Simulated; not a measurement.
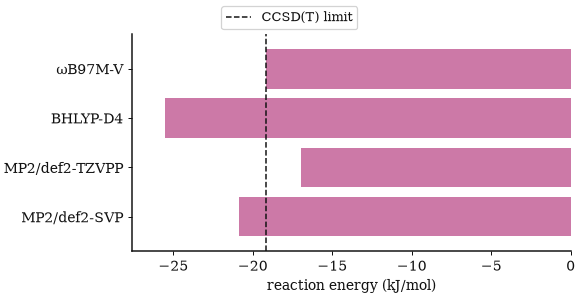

Electronic reaction energy of CH₅BOS (CB(O)S) + H₂ ([H][H]) → BH₃SO (OBS) + CH₄ (C) (SMILES in brackets) at several levels (functionals in def2-TZVPP unless a basis is named), isolated molecules at PBE0-D4 triple-zeta geometries, minima by their frequencies, no zero-point or thermal terms. The line is frozen-core CCSD(T) at the basis limit (MP2 extrapolated from triple and quadruple zeta, plus CCSD(T) less MP2 in a smaller set). The distance of MP2/def2-TZVPP and MP2/def2-SVP to the limit includes basis error.

### What range do the values span, the line included?

From −25.6 kJ/mol (BHLYP-D4) to −17.0 kJ/mol (MP2/def2-TZVPP).

### Give the values.

```
         level  kJ/mol  less CCSD(T) limit
       ωB97M-V   −19.2                 0.0
      BHLYP-D4   −25.6                −6.4
MP2/def2-TZVPP   −17.0                 2.2
  MP2/def2-SVP   −20.8                −1.7
 CCSD(T) limit   −19.2                 0.0
```
